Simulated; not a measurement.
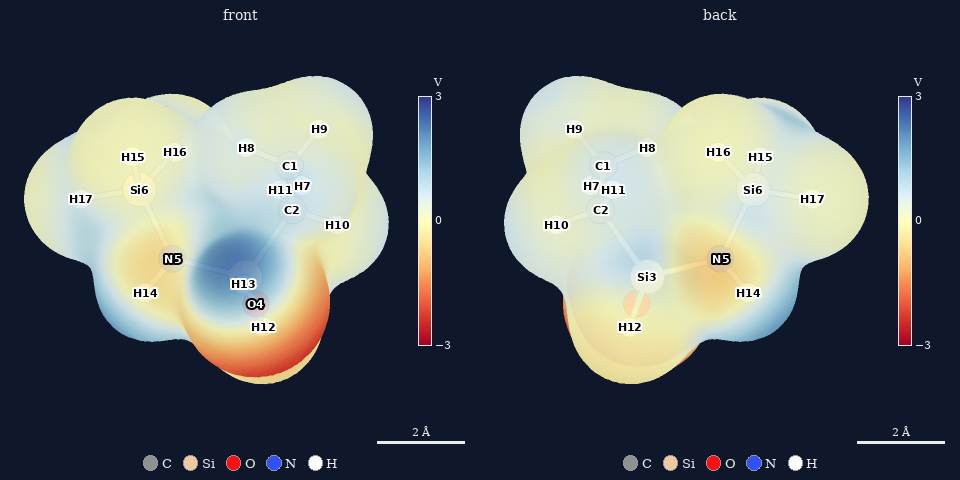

*C2H11NOSi2 (SMILES CC[SiH](O)N[SiH3]). The molecular electrostatic potential painted on the density surface at 0.002 e/bohr³, seen from the front and from behind; the colour scale runs from red (negative) to blue (positive).*

Computed with RKS B3LYP-D4/6-31G.

The calculation's input:

```
crystal:
  periodic: [false, false, false]
  atoms:
    - { symbol: C, position_ang: [1.6863, -1.2597, -0.8387] }
    - { symbol: C, position_ang: [1.0866, 0.1975, -0.991] }
    - { symbol: Si, position_ang: [-0.7646, 0.4142, -0.6658] }
    - { symbol: O, position_ang: [-1.5888, -0.5053, -1.6612] }
    - { symbol: "N", position_ang: [-1.225, -0.1673, 0.8376] }
    - { symbol: Si, position_ang: [-0.7308, 0.8928, 2.0976] }
    - { symbol: H, position_ang: [1.1597, -1.9063, -1.5277] }
    - { symbol: H, position_ang: [1.5546, -1.5767, 0.1633] }
    - { symbol: H, position_ang: [2.7107, -1.2127, -1.0457] }
    - { symbol: H, position_ang: [1.2909, 0.5467, -1.9883] }
    - { symbol: H, position_ang: [1.6526, 0.8631, -0.3096] }
    - { symbol: H, position_ang: [-1.1365, 1.8254, -0.7975] }
    - { symbol: H, position_ang: [-1.6274, -1.4451, -1.5325] }
    - { symbol: H, position_ang: [-2.2674, -0.1726, 0.8773] }
    - { symbol: H, position_ang: [0.7457, 0.9586, 2.1223] }
    - { symbol: H, position_ang: [-1.363, 2.2335, 1.9369] }
    - { symbol: H, position_ang: [-1.2027, 0.3133, 3.3633] }
basis:
  gaussian: { orbitals: "6-31G" }
hamiltonian:
  xc: b3lyp
  dispersion: d4
relax:
  f_tol: 0.015
  max_steps: 40
output:
  orbitals: {}
```

Run with:

```sh
dft run input.yaml --threads 1 --pin off --max-ram 2048MiB --backend cpu --events-out ev --progress --plain --runs-dir out
```

The fields are those of the run's last geometry, not of the input's.

**Where is the surface potential most negative and most positive?**

The most negative region (about −2.3 V) lies over O4, the most positive (about +2.3 V) over H13. O4 is a likely acceptor of a hydrogen bond.

Timing: the B3LYP-D4/6-31G relaxation behind this (17 atoms in its input) took 4.2 min of wall time on one thread of Arm Neoverse V2, with a peak memory of 0.22 GiB. The host was shared, and the program was a development build.
